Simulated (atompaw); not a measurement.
**Tc: pseudopotential generation**

- system: technetium (Tc, Z = 43), core [Ar] 3d10 4s2, reference valence 4p6 4d5 5s2 5p0, valence charge 13.
- method: PAW (atompaw) potential, PBE, non-relativistic, made with atompaw 4.2.0.5

## The input
```
Tc 43
GGA-PBE loggrid 1500 logderivrange -5 5 251
5 5 4 0 0 0
5 1 0
4 2 5
0 0 0
c
c
c
c
v
c
c
v
v
c
v
2
2.25 1.80 2.00 1.30
y
2.25
n
n
y
2.3
n
custom rrkj gramschmidtortho besselshape
3 0 troulliermartins
2.25
2.25
1.45
2.25
1.55
1.55
```

The lines that ask for output files, and the closing END, are left off the end of the input.

Run as:
```bash
atompaw < Tc.input > Tc.log
```

## Output
```
 Completed calculations for Tc (AE)

 Exchange-correlation type: GGA, Perdew-Burke-Ernzerhof

 Radial integration grid is logarithmic
 r0 =   2.0011262E-04 h =   8.6048428E-03   n =      1500 rmax =   8.0000000E+01

 Non-relativistic calculation

 AEatom converged in  36 iterations
   nz     =  43.00
   delta  =       6.044926737794E-18

 All Electron Orbital energies:
  n  l      occupancy      energy
  1  0      2.0000000E+00 -1.4934486E+03
  2  0      2.0000000E+00 -2.0935182E+02
  3  0      2.0000000E+00 -3.6348620E+01
  4  0      2.0000000E+00 -5.1034472E+00
  5  0      2.0000000E+00 -3.5197782E-01
  2  1      6.0000000E+00 -1.9328972E+02
  3  1      6.0000000E+00 -3.0110241E+01
  4  1      6.0000000E+00 -3.2826000E+00
  5  1      0.0000000E+00 -1.0679858E-01
  3  2      1.0000000E+01 -1.8659019E+01
  4  2      5.0000000E+00 -5.2953488E-01

 Total energy
   Total                    :    -8412.51073367756180

 ---
 Completed calculations for Tc (SC)

 Exchange-correlation type: GGA, Perdew-Burke-Ernzerhof

 Radial integration grid is logarithmic
 r0 =   2.0011262E-04 h =   8.6048428E-03   n =      1500 rmax =   8.0000000E+01

 Non-relativistic calculation

 SCatom converged in   1 iterations
   nz     =  43.00
   delta  =       5.823180857366E-19

 Valence Electron Orbital energies:
  n  l      occupancy      energy
   5  0      2.0000000E+00 -3.5197782E-01
   4  1      6.0000000E+00 -3.2826000E+00
   5  1      0.0000000E+00 -1.0679858E-01
   4  2      5.0000000E+00 -5.2953488E-01

 Total energy
   Total                    :    -8412.51073367802746
   Valence                  :     -346.05789835705872

 PAW parameters:
       lmax =            2
         rc =    2.2500004942791465
        irc =         1085
   rc_shape =    1.8144602109788539
    rc_vloc =    2.0118545383186186
    rc_core =    1.3083428474314660
   Vloc: Norm-conserving Troullier-Martins with l= 3;e=   0.0000E+00
   Projector type: RRKJ pseudization + Gram-Schmidt ortho.
   Bessel compensation charge shape zeroed at   1.8145E+00

 Number of basis functions     6
 No.   n  nodes  l      Energy         Cp coeff         Occ
  1    5    4    0   -0.3519778E+00  0.1000000E+01  0.2000000E+01
  2  999    5    0    0.2250000E+01  0.9402646E+00  0.0000000E+00
  3    4    2    1   -0.3282600E+01  0.1000000E+01  0.6000000E+01
  4    5    3    1   -0.1067986E+00 -0.2072860E+00  0.0000000E+00
  5    4    1    2   -0.5295349E+00  0.1000000E+01  0.5000000E+01
  6  999    2    2    0.2300000E+01  0.1894733E-01  0.0000000E+00

 Eigenvalues of overlap operator (in the basis of projectors):
    1       -3.99005262E-02
    2        4.16612418E-02
    3        1.78847260E+00
    4        2.21580041E+00
    5        7.71479139E+00
    6        1.03860529E+01

The overlap operator has at least one negative eigenvalue!
It might be not positive definite...
Program is stopping.
This probably means that your projectors are too similar
or that your PAW basis is incomplete.
Advice: try to change your input parameters (f.i. : reference energies).
```

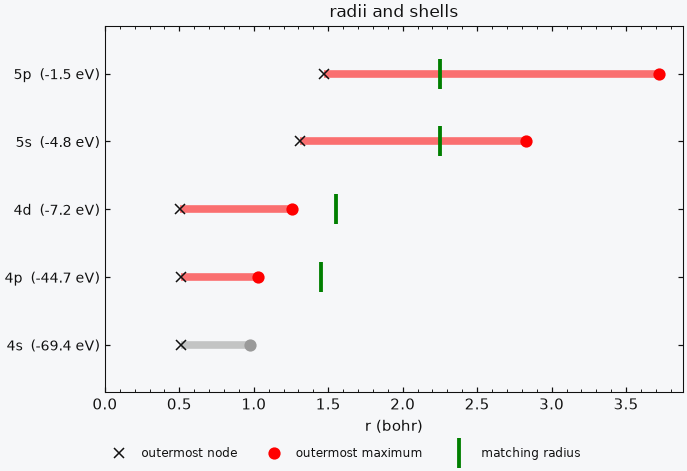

Figure 1. Outer shells of the all-electron reference atom: each bar runs from the outermost node (or the nucleus) to the outermost maximum of u(r); the tick is the radius chosen for the pseudo-wave. Shells without a tick have no pseudo-wave of their own. Levels, nodes and maxima are from ld1.x, non-relativistic.

- Radii against the shells: 4p: 1.45 bohr, outside the maximum; 4d: 1.55 bohr, outside the maximum; 5s: 2.25 bohr, between node and maximum; 5p: 2.25 bohr, between node and maximum.

## What the run reported

- outcome: ended with an error
- hardware: 1 CPU thread, shared host

## What went wrong

The generator stopped with the message “atompaw: The overlap operator has at least one negative eigenvalue!”. In words: the overlap operator built from these waves and projectors is not positive definite.

The atompaw run behind this lasted 0.29 s of wall time on one thread (processor not recorded).
